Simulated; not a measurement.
System: SnO2 (1T monolayer).

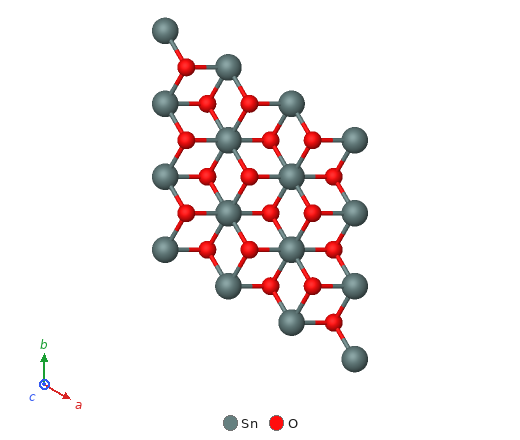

The structure (tin teal, oxygen red). 3×3×1 cells are drawn. Some periodic images of atoms are drawn too.

The cell holds 3 atoms: 1 Sn and 2 O. Its edges and angles: a = 3.191 Å, b = 3.191 Å, c = 27.200 Å, α = 90.0°, β = 90.0°, γ = 120.0°. Vacuum lies along c.

```xyz
3
Lattice="3.1913 0.0000 0.0000 -1.5957 2.7638 0.0000 0.0000 0.0000 27.2000" Properties=species:S:1:pos:R:3
Sn    0.0000    0.0000   13.6000
O     0.0000    1.8425   14.6054
O     1.5957    0.9213   12.5946
```

The structure was relaxed with PBEsol. The runs that relaxed it are not among those shown.

Gaps computed with an electronic-structure code without a self-energy: PBEsol 2.80 eV, PBEsol+SOC 2.80 eV, r2SCAN 3.41 eV and PBE0 5.16 eV.

Question: What gap should G0W0 on PBEsol give (6×6×1 mesh, 465 empty bands, screening to 90 eV, PAW set soft_1 files)?

About 5.20 eV: on its mesh the run moves the gap from 2.82 eV by +2.41 eV, and the mesh misses the edges by 0.02 eV. Among the scalar-relativistic levels given, PBE0 is nearest (−0.04 eV). Bands and cutoff are finite, so the gap is not at the basis limit. The miss can reach some tenths of an eV and take either sign; the mesh is an error of its own. The mesh in the plane is coarse for a sheet; gap and any exciton binding can still move on denser ones. The many-body steps are scalar-relativistic: spin-orbit coupling is not in them.

Wall times in the study that this comes from, which may hold more runs than are used here (SnO2, 3 atoms), all on 4 threads of Arm Neoverse V1, shared host:

| run | level | k-mesh | cutoff | empty bands | screening cutoff | frequencies | wall time |
| --- | --- | --- | --- | --- | --- | --- | --- |
| SCF and bands | PBEsol | 9×9×1 | 420 eV | – | – | – | 2.4 s |
| G0W0 | PBEsol | 6×6×1 | 420 eV | 465 | 90 eV | contour deformation | 2.3 min |
| SCF and bands | PBEsol, spin-orbit | 9×9×1 | 420 eV | – | – | – | 20 s |
| SCF and bands | r2SCAN | 9×9×1 | 500 eV | – | – | – | 4.4 s |
| SCF and bands | PBE0 | 6×6×1 | 420 eV | – | – | – | 40 s |

[Paths, hosts, dates, memory and timing lines, banners, echoed tables and standing remarks are left out of the program output.]

[Logs are printed without paths, hosts, clocks, repeated set-up lines and the standing remarks that a program may print on its own settings, such as how far it seeks lower states.]

[Runs of the session that timed out or met a known fault of the program may be left out.]

[Cells called generated may have been cut or substituted from an entry of the Crystallography Open Database or the Materials Project.]

[Hosts, paths, dates, database ids (printed as entryN), source tags and the programs' standing remarks are cut or masked in the printed files.]
